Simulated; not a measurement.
GaH5SO2: several calculations on one system

## 1. Relaxation

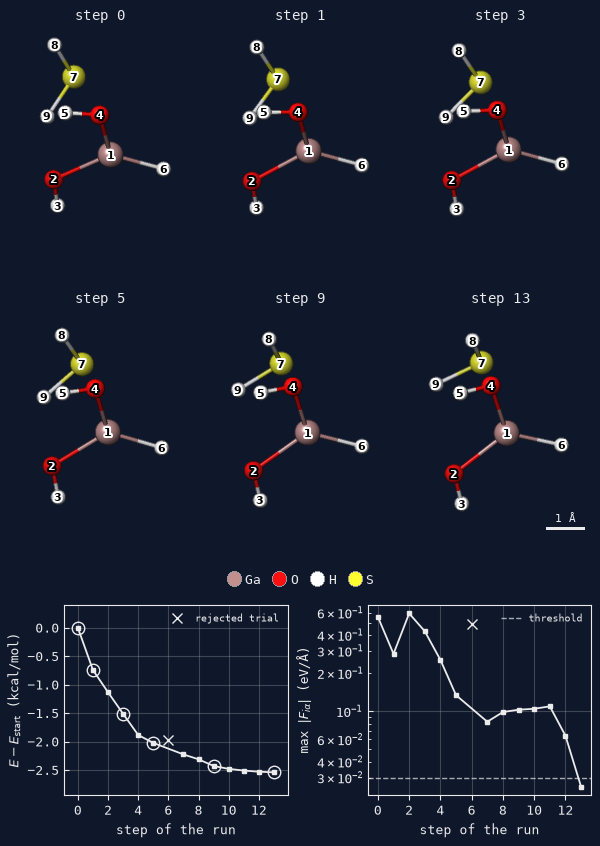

Frames of a relaxation of GaH₅SO₂, marked on the history of the run. A ball-and-stick model, seen from a free direction.

The run was meant to prepare an end point of a later path (reaction) calculation, from a guessed geometry; whether the relaxed structure still is that end point isn't judged here.

Computed with RKS B3LYP/def2-SVP. (no spin polarisation; force threshold 0.03 eV/Å; at most 50 steps)

> Describe the path.

The energy falls by 2.54 kcal/mol in 12 accepted moves (13 points after the start). The largest force component goes from 0.56 to 0.025 eV/Å. The line search rejected the trial step at point 6 of the run, counted from 0. The largest move after the best rigid fit is that of H8, 0.86 Å. Largest moves by element: H 0.86 Å, O 0.62 Å, S 0.40 Å, Ga 0.32 Å. Near-neighbour distances that change, for instance: Ga1–S7 3.467 → 2.815 Å, Ga1–O4 1.785 → 1.815 Å, S7–H9 1.383 → 1.355 Å, Ga1–O2 1.800 → 1.810 Å. Among the angles between lasting bonds that change: O2–Ga1–O4 112.1° → 110.1°. From step 0 to 1: S7 moves most (0.19 Å), energy −0.74 kcal/mol. From step 1 to 3: S and H atoms move most (0.17 Å), energy −0.77 kcal/mol. From step 3 to 5: H8 moves most (0.23 Å), energy −0.51 kcal/mol. From step 5 to 9: H atoms move most (0.27 Å), energy −0.41 kcal/mol. From step 9 to 13: H9 moves most (0.16 Å), energy −0.11 kcal/mol.

```tsv
step	E − E(0), kcal/mol	largest force component, eV/Å	note
0	0.00	0.5574	
1	-0.74	0.2848	
2	-1.13	0.5938	
3	-1.51	0.4295	
4	-1.88	0.2550	
5	-2.02	0.1342	
6	-1.98	0.4869	rejected
7	-2.22	0.0828	
8	-2.31	0.0988	
9	-2.43	0.1031	
10	-2.48	0.1049	
11	-2.51	0.1096	
12	-2.53	0.0642	
13	-2.54	0.0254
```

Limits of the set-up: the start holds two separate molecules, 2.2 Å apart at their closest, whose relative position is a soft coordinate and is computed without a dispersion correction.

## 2. Relaxation

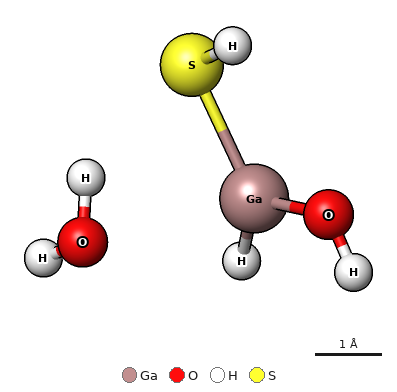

Starting structure of GaH₅SO₂. The picture is a ball-and-stick view, seen face on.

The run was meant to prepare an end point of a later path (reaction) calculation, from a guessed geometry; whether the relaxed structure still is that end point isn't judged here.

Level of theory: RKS B3LYP/def2-SVP.

Input
```yaml
crystal:
  periodic: [false, false, false]
  atoms:
    - { symbol: Ga, position_ang: [0.024685, 0.584765, -0.269576] }
    - { symbol: O, position_ang: [-0.252256, -0.316503, 2.555974] }
    - { symbol: H, position_ang: [-1.196737, -0.437309, 2.728067] }
    - { symbol: O, position_ang: [1.70792, 0.117215, -0.66156] }
    - { symbol: H, position_ang: [1.804127, -0.759647, -1.054975] }
    - { symbol: H, position_ang: [-1.262786, -0.146314, -0.75481] }
    - { symbol: S, position_ang: [-0.033133, 2.571855, 0.80796] }
    - { symbol: H, position_ang: [1.318352, 2.664095, 0.830185] }
    - { symbol: H, position_ang: [-0.136473, 0.664843, 2.573235] }
basis:
  gaussian: { orbitals: def2-SVP }
hamiltonian:
  xc: b3lyp
relax:
  f_tol: 0.03
  max_steps: 50
```

Launched with:
```bash
dft run input.yaml --threads 2 --pin off --max-ram 3072MiB --backend cpu --events-out ev --progress --plain --runs-dir out
```

### Where does the relaxation end?

The energy falls by 6.50 kcal/mol in 7 geometry steps. The largest force component goes from 0.73 to 0.014 eV/Å. The largest move after the best rigid fit is that of O2, 0.47 Å. By element the largest moves are O 0.47 Å, H 0.42 Å, Ga 0.32 Å, S 0.09 Å. Some distances before and after: Ga1–O2 2.979 → 2.204 Å, Ga1–O4 1.790 → 1.802 Å, O2–H9 0.988 → 0.978 Å, Ga1–H6 1.558 → 1.568 Å. New bonds form, among them: Ga1–O2 (2.98 → 2.20 Å). Cost: 23 s on 2 threads of Arm Neoverse V1, on a shared host, peak memory 0.24 GiB.

Step by step:

```csv
step,"E − E(0), kcal/mol","largest force component, eV/Å"
0,0.00,0.7277
1,-1.65,1.0670
2,-4.90,0.8729
3,-5.98,0.6544
4,-6.40,0.2838
5,-6.48,0.0908
6,-6.50,0.0349
7,-6.50,0.0144
```

Final geometry:

```xyz
9

Ga   -0.0321    0.5296    0.0358
O    -0.1670   -0.2244    2.1021
H    -1.0526   -0.5384    2.3421
O     1.6434    0.0499   -0.4241
H     1.7083   -0.8053   -0.8667
H    -1.3332   -0.1278   -0.5419
S    -0.0342    2.6598    0.8174
H     1.3164    2.7480    0.7634
H    -0.0753    0.6517    2.5262
```

After the run, drawn alike:

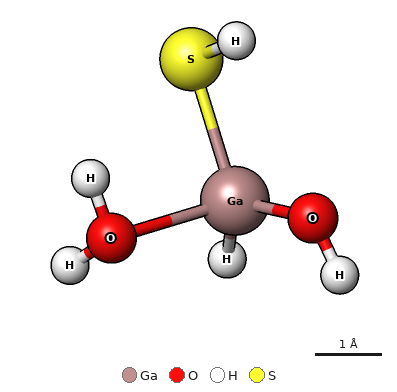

Limits of the set-up: the start holds two separate molecules, 2.6 Å apart at their closest, whose relative position is a soft coordinate and is computed without a dispersion correction.

## 3. Path

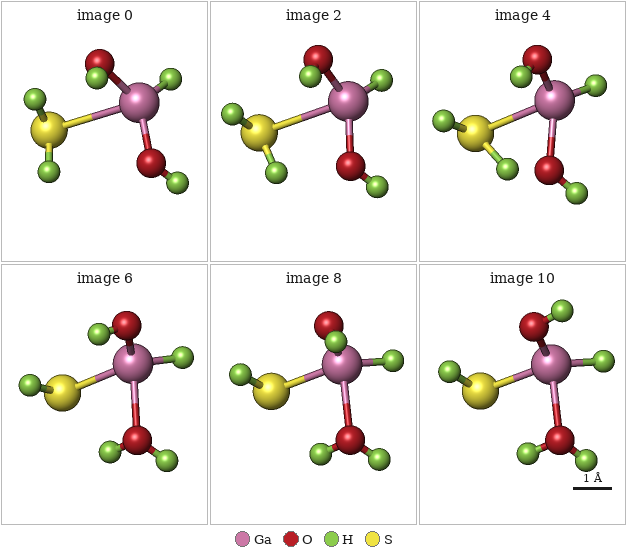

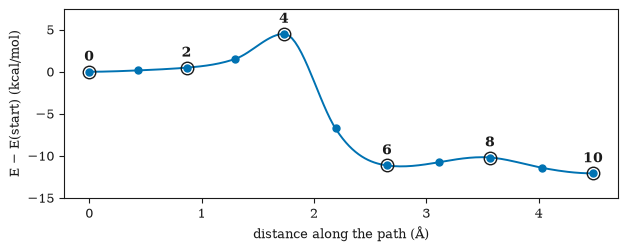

A search for the minimum-energy path of GaH₅SO₂, made up at the start of GaH$_{3}$O$_{2}$ and H$_{2}$S by the nudged elastic band. Images are numbered from 0 (start) to 10 (end). The picture is a ball-and-stick view, seen at a tilt.

These are results of RKS B3LYP/def2-SVP, not measurements. Settings: 9 movable images; climbing image; force threshold 0.05 eV/Å; iteration limit 54; starting path through a guess of the saddle point.

Q: Describe the mechanism and the energy profile.

A: The highest point, image 4, lies 4.5 kcal/mol above the start and 16.6 kcal/mol above the end; the end is at −12.1 kcal/mol relative to the start. The path has more than one stage, and so few images may leave a stage unresolved. Breaking: H–S (1.36 → 2.64 Å). Forming: H–O (3.01 → 0.98 Å). The band converged in 14 iterations. The largest component of the band force went from 33 to 0.044 eV/Å. The climbing image converged on the top of the path. Its vibrational analysis gives one imaginary mode (731i cm⁻¹), as a transition state must have.
